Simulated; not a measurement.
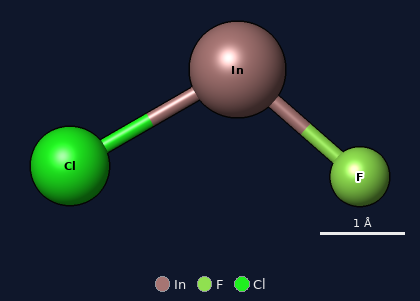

**Figure 1.** The starting structure (ball-and-stick view, seen on its broad side). Sticks mark near contacts. Bond lengths as drawn: Cl–In 2.32 Å and F–In 1.95 Å.

**Geometry relaxation of InClF**

- system: InClF, multiplicity 2
- method: B3LYP/def2-SVP, UKS, core potentials def2-SVP

## Output
```
The last accepted step is kept in runs//last_step.txt (removed where the run ends without a failure and the disk answers)
Functional definition: B3LYP
  name "B3LYP"
  parameter a0 = 0.2
  parameter ax = 0.72
  parameter ac = 0.81
  exchange = (1 - a0 - ax)*slater_x + ax*b88_x + a0*exact_x
  correlation = (1 - ac)*vwn_rpa_c + ac*lyp_c
677 factors; integrals over basis functions are off by at most 2.0e-4 eV
mean field evaluation 1: about -20407.1411 eV, gradient 3.0e1 eV
mean field evaluation 2: about -20356.4206 eV, gradient 1.2e2 eV
mean field evaluation 4: about -20410.4001 eV, gradient 7.8e0 eV
mean field evaluation 8: about -20410.7311 eV, gradient 6.0e-2 eV
mean field evaluation 16: about -20410.7311 eV, gradient 3.1e-5 eV
mean field -20410.73113629 eV, -750.0805343684 hartree, gradient 3.1e-5 eV, S^2 0.752642; 0 other end points of the search recorded, 0 dependent functions left out
the calculation of the forces begins
reference -20410.73134341 eV, -750.0805419798 hartree; 24, 23 occupied and 34, 35 virtual orbitals, 677 factors
relax step   1: F+E_penalty+E_count = -20410.73113629 eV  Δ(F+E_penalty+E_count) = +0.000e0 eV  max|allowed force component| = 8.787e-1 eV/Å  Δτ_max = 0.0000 Å  (30 SCF iters, accepted)
these checks for a lower state are left out or cut short: starts, cluster_reference, orbital_swaps, neighbouring_geometries, increment
677 factors; integrals over basis functions are off by at most 2.3e-4 eV
mean field -20410.81651241 eV, -750.0836718828 hartree, gradient 1.2e-5 eV, S^2 0.753366; 0 other end points of the search recorded, 0 dependent functions left out
the calculation of the forces begins
reference -20410.81672224 eV, -750.0836795938 hartree; 24, 23 occupied and 34, 35 virtual orbitals, 677 factors
relax step   2: F+E_penalty+E_count = -20410.81651241 eV  Δ(F+E_penalty+E_count) = -8.538e-2 eV  max|allowed force component| = 7.562e-2 eV/Å  Δτ_max = 0.1287 Å  (34 SCF iters, accepted)
these checks for a lower state are left out or cut short: starts, cluster_reference, orbital_swaps, neighbouring_geometries, increment
677 factors; integrals over basis functions are off by at most 2.3e-4 eV
mean field evaluation 32: about -20410.8192 eV, gradient 1.2e-5 eV
mean field -20410.81916898 eV, -750.0837695100 hartree, gradient 1.2e-5 eV, S^2 0.753409; 0 other end points of the search recorded, 0 dependent functions left out
the calculation of the forces begins
reference -20410.81937888 eV, -750.0837772236 hartree; 24, 23 occupied and 34, 35 virtual orbitals, 677 factors
relax step   3: F+E_penalty+E_count = -20410.81916898 eV  Δ(F+E_penalty+E_count) = -2.657e-3 eV  max|allowed force component| = 1.685e-2 eV/Å  Δτ_max = 0.0381 Å  (33 SCF iters, accepted)
these checks for a lower state are left out or cut short: starts, cluster_reference, orbital_swaps, neighbouring_geometries, increment
677 factors; integrals over basis functions are off by at most 2.3e-4 eV
mean field -20410.81918393 eV, -750.0837700594 hartree, gradient 5.9e-5 eV, S^2 0.753401; 0 other end points of the search recorded, 0 dependent functions left out
the calculation of the forces begins
reference -20410.81939382 eV, -750.0837777725 hartree; 24, 23 occupied and 34, 35 virtual orbitals, 677 factors
relax step   4: F+E_penalty+E_count = -20410.81918393 eV  Δ(F+E_penalty+E_count) = -1.495e-5 eV  max|allowed force component| = 8.963e-4 eV/Å  Δτ_max = 0.0017 Å  (23 SCF iters, accepted)
```

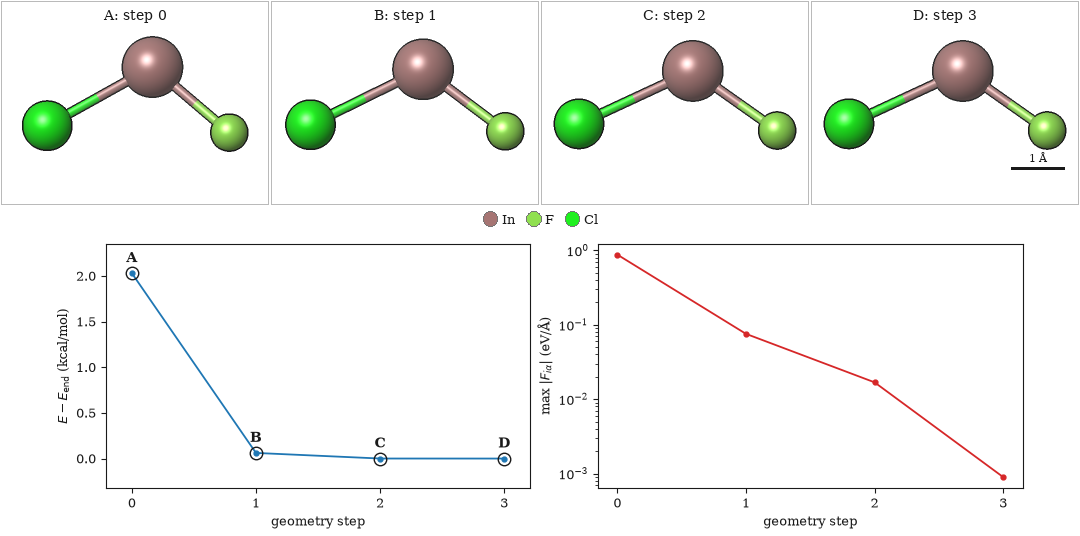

**Figure 2.** Frames of the relaxation (ball-and-stick view, seen at a tilt) above the curves, on which the letters mark them (the first geometry is step 0 here and step 1 in the log).

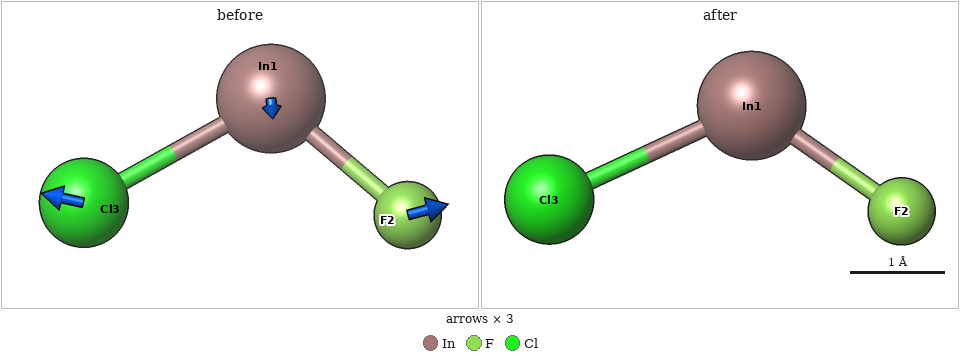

**Figure 3.** Before (left) and after (right) the relaxation, at one scale (ball-and-stick view, seen at a tilt). The blue arrows give the displacements, magnified 3 times. The energy falls by 2.03 kcal/mol in 3 geometry steps. The largest force component goes from 0.88 to 0.0009 eV/Å. Cl3 moves most after the best rigid fit: 0.16 Å. Largest moves by element: Cl 0.16 Å, F 0.16 Å, In 0.08 Å. Among the contacts that change: In1–Cl3 2.316 → 2.408 Å, In1–F2 1.947 → 1.984 Å. Among the angles that change: F2–In1–Cl3 108.8° → 118.4°. (Atoms are counted from 1 in the order of the input.)

```
677 factors; integrals over basis functions are off by at most 2.3e-4 eV
mean field -20410.81918393 eV, -750.0837700594 hartree, gradient 5.9e-5 eV, S^2 0.753401; 1 other end points of the search recorded, 0 dependent functions left out
the calculation of the forces begins
reference -20410.81939382 eV, -750.0837777725 hartree; 24, 23 occupied and 34, 35 virtual orbitals, 677 factors
Total energy: -20410.81939382 eV, -750.0837777725 hartree
Atom 0 at     0.437119    -0.902812    -0.410946 Å, force     0.000857    -0.000253    -0.000151 eV/Å
Atom 1 at     2.412488    -1.019075    -0.560208 Å, force    -0.000896     0.000109     0.000092 eV/Å
Atom 2 at    -0.881008    -2.778414    -1.149146 Å, force     0.000039     0.000144     0.000060 eV/Å
Dipole moment:    -0.308429     0.433563     0.201492 e Å
```

## Trajectory as extended XYZ (Å, eV, eV/Å), 4 frames, from step=1 to step=4
```
3
Properties=species:S:1:pos:R:3:forces:R:3 step=1 energy=-20410.73114
In    0.3910   -0.8461   -0.3843   -0.1261   0.8402   0.3667
F     2.3060   -1.1255   -0.6005    0.8075   0.0385  -0.0241
Cl   -0.7284   -2.7287   -1.1355   -0.6815  -0.8787  -0.3426
3
Properties=species:S:1:pos:R:3:forces:R:3 step=2 energy=-20410.81651
In    0.4242   -0.8735   -0.3977   -0.0125  -0.0756  -0.0318
F     2.3910   -1.0496   -0.5722    0.0348   0.0409   0.0158
Cl   -0.8466   -2.7772   -1.1504   -0.0223   0.0347   0.0160
3
Properties=species:S:1:pos:R:3:forces:R:3 step=3 energy=-20410.81917
In    0.4364   -0.9014   -0.4103    0.0142  -0.0096  -0.0048
F     2.4123   -1.0201   -0.5606   -0.0168   0.0029   0.0021
Cl   -0.8801   -2.7787   -1.1493    0.0027   0.0067   0.0027
3
Properties=species:S:1:pos:R:3:forces:R:3 step=4 energy=-20410.81918
In    0.4371   -0.9028   -0.4109    0.0009  -0.0003  -0.0002
F     2.4125   -1.0191   -0.5602   -0.0009   0.0001   0.0001
Cl   -0.8810   -2.7784   -1.1491    0.0000   0.0001   0.0001
```

This output came from the following input.

## Input
```yaml
basis:
  gaussian:
    orbitals: def2-SVP
crystal:
  periodic: [false, false, false]
  atoms:
    - symbol: In
      position_ang: [0.391000, -0.846100, -0.384300]
    - symbol: F
      position_ang: [2.306000, -1.125500, -0.600500]
    - symbol: Cl
      position_ang: [-0.728400, -2.728700, -1.135500]
magnetization:
  spin_polarized: true
  initial_magnetization: 1
hamiltonian:
  xc: {name: B3LYP}
relax: {}
```

Command:
```bash
dft run run.yaml --threads 1 --pin off --max-ram 3480MiB --events-out events.jsonl --progress --plain --runs-dir runs
```

## Results in brief

- outcome: converged
- total energy: −750.083778 hartree
- basis functions: 58
- largest force: 0.001 eV/Å
- ⟨S²⟩: 0.753
- SCF solution under orbital rotations: stable
- dipole moment: 2.73 D
- hardware: 1 thread of Arm Neoverse N1, 24 GiB of memory available, shared host
- wall time: 24 s
- peak memory: 0.15 GiB
